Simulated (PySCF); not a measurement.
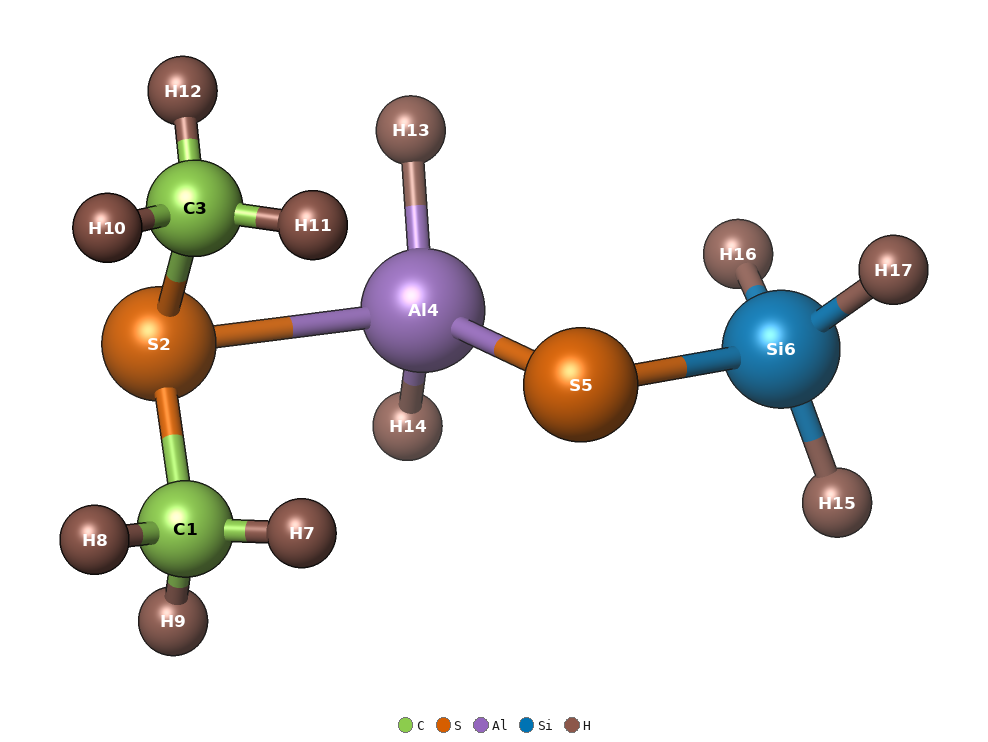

Computed geometry: GFN2-xTB optimisation. No frequency run is at hand to confirm it as a minimum. Method: B3LYP/pcJ-1 indirect spin-spin coupling, non-relativistic, gas phase (PySCF 2.14.0). Isotopes: 27Al, 13C, 1H, 33S, 29Si.

Give the spin–spin coupling constants of these pairs, with the number of bonds between them: S5/Si6, Si6/H15, Si6/H17, Si6/H16, Al4/Si6, S2/Si6, Si6/H14, Si6/H13.

```json
{"pair": "S5, Si6", "bonds apart": "1", "J (Hz)": "24.1"}
{"pair": "Si6, H15", "bonds apart": "1", "J (Hz)": "−236.9"}
{"pair": "Si6, H17", "bonds apart": "1", "J (Hz)": "−238.5"}
{"pair": "Si6, H16", "bonds apart": "1", "J (Hz)": "−217.0"}
{"pair": "Al4, Si6", "bonds apart": "2", "J (Hz)": "2.1"}
{"pair": "S2, Si6", "bonds apart": "3", "J (Hz)": "−1.0"}
{"pair": "Si6, H14", "bonds apart": "3", "J (Hz)": "−3.6"}
{"pair": "Si6, H13", "bonds apart": "3", "J (Hz)": "−3.5"}
```

The geometry is semi-empirical. Around Al, Si such bond lengths and angles can be off by a tenth of an ångström or more and by several degrees, and values that hang on the shape move with them.

Run time: the B3LYP/pcJ-1 indirect spin-spin coupling run behind this (17 atoms in its input) needed 3.2 min of wall time on one thread of Arm Neoverse N1, with a peak memory of 1.3 GiB. The host was shared, so the time is rough.
